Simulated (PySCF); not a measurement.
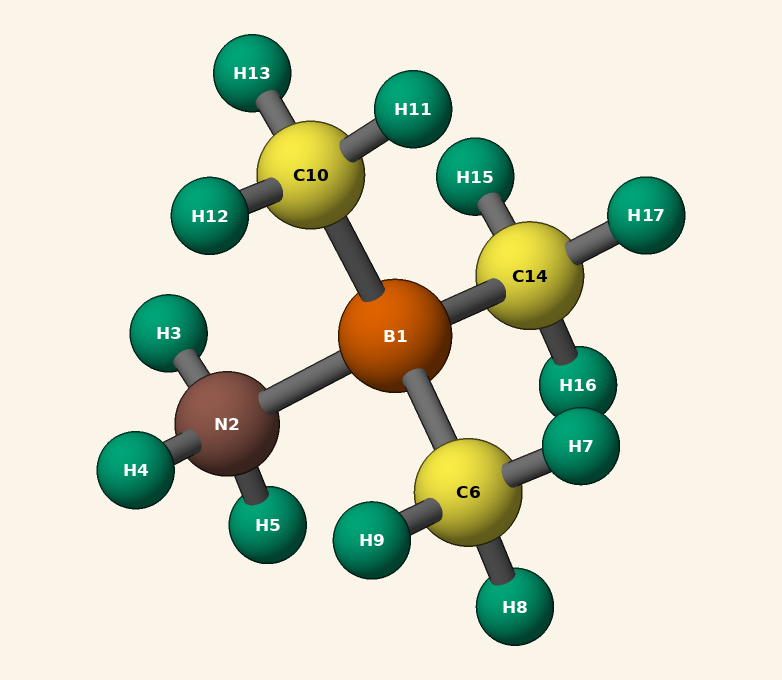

Computed geometry: PBE0-D3(BJ)/def2-SVP optimisation. No frequency run is at hand to confirm it as a minimum. Properties computed with GIAO PBE0/pcSseg-1 NMR shielding, non-relativistic, gas phase (PySCF 2.14.0). Principal shieldings σ11 ≤ σ22 ≤ σ33, span Ω = σ33 − σ11, skew κ = 3(σiso − σ22)/Ω.

Give the shielding tensors of the N atoms.

```tsv
atom	σ11	σ22	σ33	σiso	Ω	κ
N2	190.6	190.8	217.3	199.6	26.7	0.98
```

Shieldings and span in ppm.

Run time: the PBE0/pcSseg-1 NMR shielding run behind this (17 atoms in its input) took 54 s of wall time on one thread of Intel Xeon at 2.5 GHz, with a peak memory of 0.78 GiB. The host was shared, so the time is rough.
